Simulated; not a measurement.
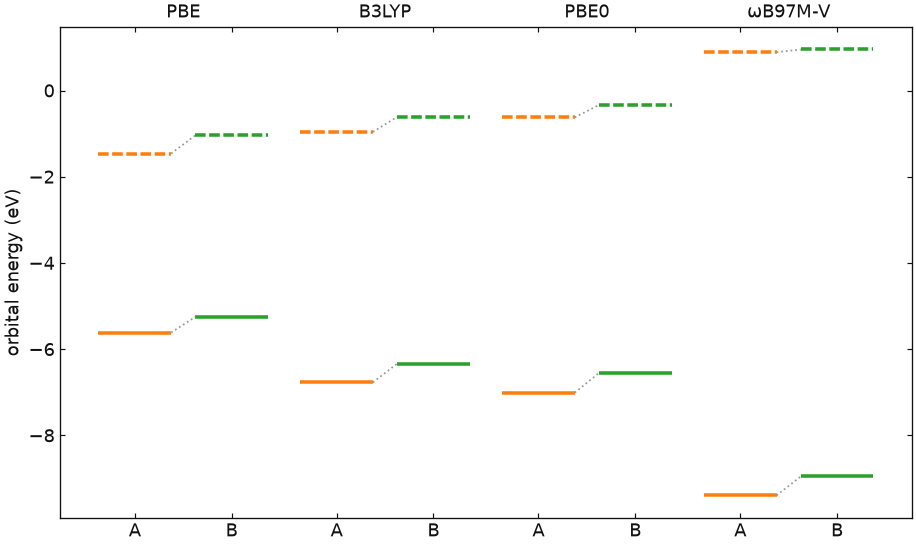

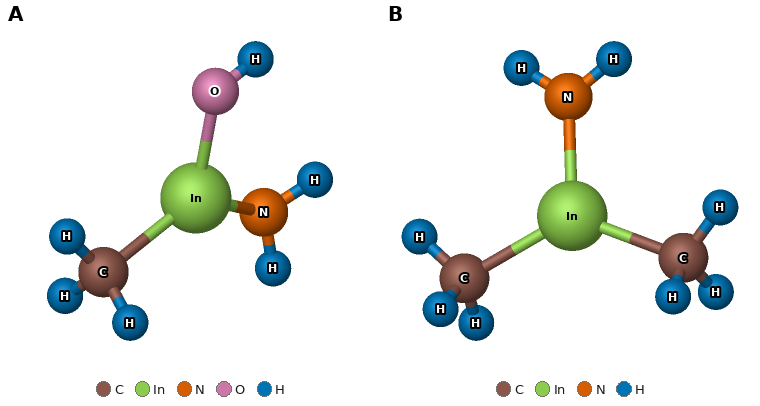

One change: A, CH₆InNO (SMILES [CH3][In]([NH2])[OH]), becomes B, C₂H₈InN (SMILES [CH3][In]([CH3])[NH2]). OH on In is replaced by CH₃. HOMO (solid) and LUMO (dashed) computed in def2-TZVPP at PBE0-D4/def2-TZVP geometries, both minima by their frequencies, gas phase. Empty levels above zero depend strongly on the basis.

**What does the change do to HOMO and LUMO?**

PBE: the HOMO rises by 0.36 eV, the LUMO rises by 0.42 eV, and the separation goes from 4.15 to 4.21 eV. B3LYP: the HOMO rises by 0.43 eV, the LUMO rises by 0.35 eV, and the separation goes from 5.81 to 5.72 eV. PBE0: the HOMO rises by 0.46 eV, the LUMO rises by 0.29 eV, and the separation goes from 6.38 to 6.22 eV. ωB97M-V: the HOMO rises by 0.44 eV, the LUMO rises by 0.06 eV, and the separation goes from 10.28 to 9.90 eV.

**Do the functionals agree on the effect?**

They agree on the direction for both levels; the HOMO shift lies between 0.36 and 0.46 eV and the LUMO shift between 0.06 and 0.42 eV, while the separations themselves differ by up to 6.1 eV between functionals.

Caveats: core potentials past krypton; spin-orbit coupling is left out, and with In it can shift these values.
